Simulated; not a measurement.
C$_{2}$H$_{6}$OSi

Input file:

```
crystal:
  periodic: [false, false, false]
  atoms:
    - {symbol: H, position_ang: [-0.978952, 1.777558, -1.208452]}
    - {symbol: C, position_ang: [0.339536, -0.263341, -1.408280]}
    - {symbol: C, position_ang: [-0.155115, 0.304191, -0.308588]}
    - {symbol: Si, position_ang: [0.093443, -0.419274, 1.406679]}
    - {symbol: O, position_ang: [-0.884282, 1.453539, -0.304855]}
    - {symbol: H, position_ang: [0.911824, -1.178334, -1.344130]}
    - {symbol: H, position_ang: [0.190055, 0.163877, -2.397772]}
    - {symbol: H, position_ang: [0.808462, 0.552593, 2.273270]}
    - {symbol: H, position_ang: [-1.220421, -0.730869, 2.025879]}
    - {symbol: H, position_ang: [0.895451, -1.659940, 1.266248]}
basis:
  gaussian: {orbitals: def2-TZVPP}
hamiltonian: {xc: pbe0, dispersion: d4}
output: {orbitals: {seedname: orbitals}}
```

Launched as:

```sh
dft run in.yaml --threads 4 --pin off --events-out ev --progress --plain --max-ram 9574MiB
```

The product side of a reaction path; geometry: PBE0-D4/def2-TZVP.

The calculation used RKS PBE0-D4/def2-TZVPP.

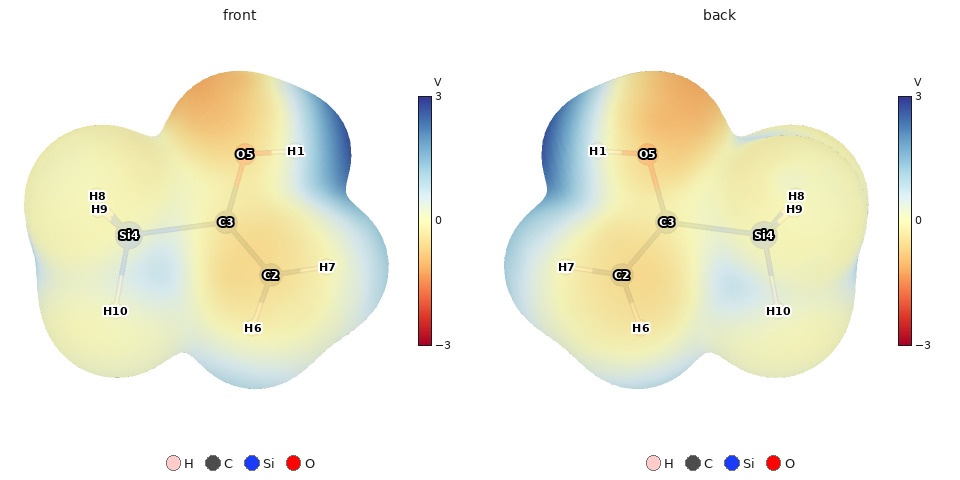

Figure 1. The electrostatic potential painted on the density surface at 0.002 e/bohr³, seen from the front and from behind; the colour scale runs from red (negative) to blue (positive).

Where is the surface potential most negative and most positive?

The most negative region (about −1.1 V) lies over O5, the most positive (about +2.6 V) over H1. O5 is a likely acceptor of a hydrogen bond.

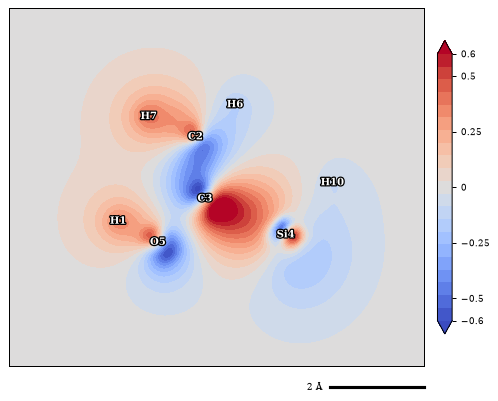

Figure 2. The HOMO−1 on the plane of atoms C2, C3 and O5 (values in Å⁻³ᐟ²; the overall sign is arbitrary).

Describe this orbital and give its energy.

It lies mainly on C3 (about 30 %), Si4 (about 25 %), C2 (about 10 %), O5 (about 10 %) and H7 (about 5 %). Its energy is −9.29 eV.

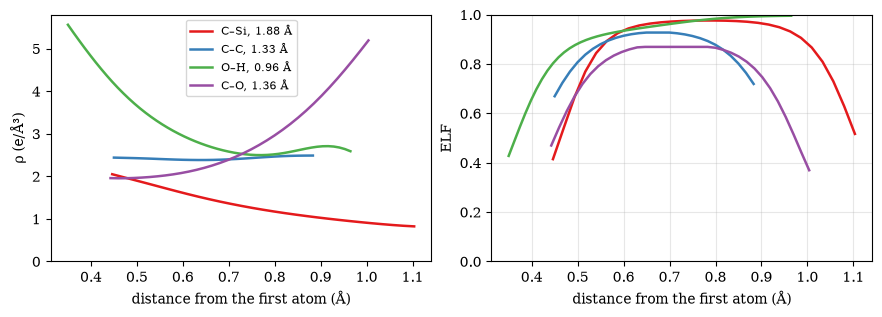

Figure 3. Total electron density and electron localisation function along straight lines between neighbouring atoms. The curves leave out the atomic cores.

Compare the contacts.

C–Si (1.88 Å): ρ is about 0.98 e/Å³ halfway; the ELF peaks at about 1 between the atoms, as expected for localised, covalent bonding.
C–C (1.33 Å): the density is about 2.4 e/Å³ at the midpoint; the ELF peaks at about 0.95 between the atoms (a multiple bond).
O–H (0.96 Å): ρ is about 3.8 e/Å³ halfway; the ELF climbs to about 1 towards the hydrogen, as it does in any bond to H; a covalent bond by its length.
C–O (1.36 Å): the density is about 2.3 e/Å³ at the midpoint, with its minimum of 2 e/Å³ about 0.5 Å from C; the ELF peaks at about 0.85 between the atoms: a polar covalent bond.

The PBE0-D4/def2-TZVPP run behind this (10 atoms in its input) took 1.4 s on 4 threads of Arm Neoverse V2. The host was shared, and the program was a development build.
